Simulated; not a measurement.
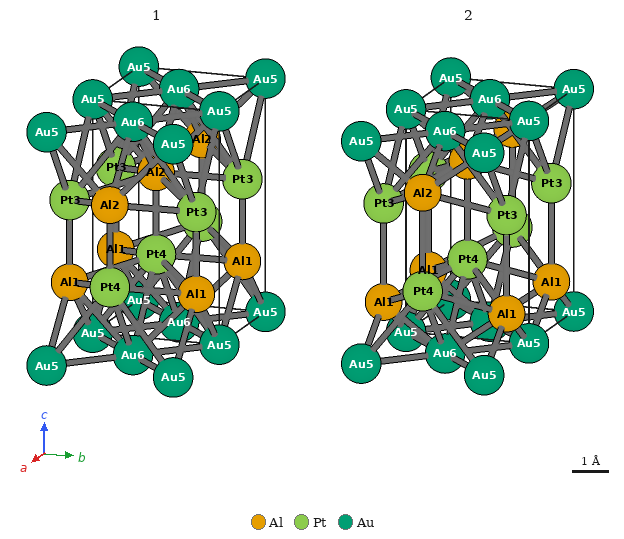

Two geometries of a crystal of AlPtAu (built on the matlockite type) (coarse preliminary run), drawn at one scale. One is the start of a relaxation, the other its converged end. Style: ball-and-stick. Shown: the cell of the calculation, repeated 2 × 1 × 1 with one cell outlined, slightly off an axis.

Computed with DFT PBE, scalar-relativistic, plane waves, PAW. Settings: plane-wave cutoff 420 eV; k-point mesh 6 × 6 × 4; occupations gaussian; smearing width 0.1 eV; no spin polarisation; cell and atoms relaxed; force threshold 0.04 eV/Å; at most 70 steps.

### Which one is relaxed?

Structure 1 is the relaxed one. Case: matlockite type (P4/nmm, No. 129). The energy falls by 894 meV per atom in 5 accepted moves (6 points after the start). Largest force component: 9 eV/Å at the start, 0.039 eV/Å at the end. The pressure goes from 41.43 to −0.07 GPa. At 1 point the geometry stayed and the basis and grid were re-selected for the new cell (energy shift of 0.8 meV per atom at most each time). The largest moves relative to the cell, 0.56 Å, are those of Al1 and Al2. Al1 goes along +c. By element the largest moves are Al 0.56 Å, Pt 0.07 Å. Au stays in place. The drawn cell changes as follows: a = b 3.703 → 3.814 Å (+3.0 %), c 6.517 → 6.836 Å (+4.9 %); the volume changes by +11.2 %. Some distances before and after: Al1–Pt3 2.887 → 2.407 Å, Al1–Au5 2.285 → 2.735 Å, Pt3–Au5 2.946 → 3.120 Å, Au5–Au6 2.619 → 2.697 Å. The space group stays P4/nmm (No. 129). The run took 26 s on 1 thread of Intel(R) Xeon(R) 6975P-C (Granite Rapids), with other jobs on the host, peak memory 0.47 GiB.
